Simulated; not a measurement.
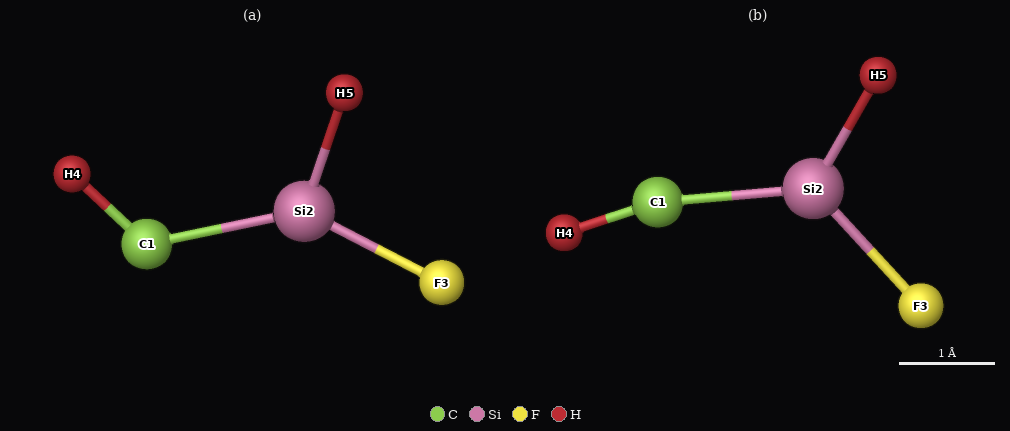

The structure of CH2FSi (multiplicity 2) before (left) and after (right) a relaxation, at one scale.

Style: ball-and-stick. Shown at a tilt.

The run was meant to prepare an end point of a later path (torsion) calculation, from a guessed geometry; whether the relaxed structure still is that end point isn't judged here.

The calculation used UKS LDA/6-31G. Set-up: collinear spin; force threshold 0.015 eV/Å; at most 40 steps.

Summarise the run.

Answer. Over 7 geometry steps the energy falls by 58.7 kJ/mol. The largest force component goes from 2.4 to 0.0057 eV/Å. The largest move after the best rigid fit is that of H4, 0.69 Å. Largest moves by element: H 0.69 Å, C 0.49 Å, F 0.40 Å, Si 0.27 Å. Near-neighbour distances that change, for instance: C1–Si2 1.760 → 1.689 Å, Si2–F3 1.631 → 1.694 Å, Si2–H5 1.444 → 1.497 Å, C1–H4 1.091 → 1.085 Å. Among the angles between lasting bonds that change: Si2–C1–H4 120.3° → 166.8°, C1–Si2–F3 138.6° → 123.5°, F3–Si2–H5 97.5° → 109.4°. Cost: 18 s on 1 thread of Intel(R) Xeon(R) Processor @ 2.50GHz (Skylake/Cascade Lake), with other jobs on the host, peak memory 0.13 GiB.

Limits of the set-up: the basis has no polarisation functions, which atoms past neon need.
